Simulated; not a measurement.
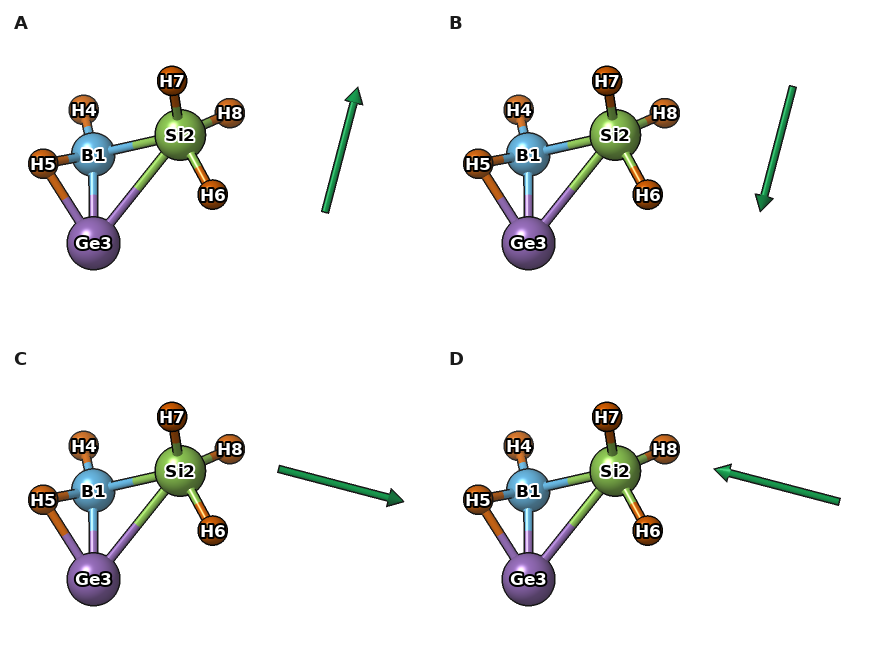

The same molecule four times, each with an arrow. Computed geometry: PBE0-D4/def2-TZVP optimisation. No frequency run is at hand to confirm it as a minimum. Method: RKS PBE0-D4/def2-TZVP.

> Which arrow points along the dipole moment, from the negative to the positive end?

B. The dipole moment is 0.85 D; it points from the side of H7 to the side of Ge3 (the outermost atoms at the two ends).

The PBE0-D4/def2-TZVP run behind this (8 atoms in its input) took 29 s of wall time on 2 threads of Arm Neoverse V1. The host was shared, and the program was a development build.
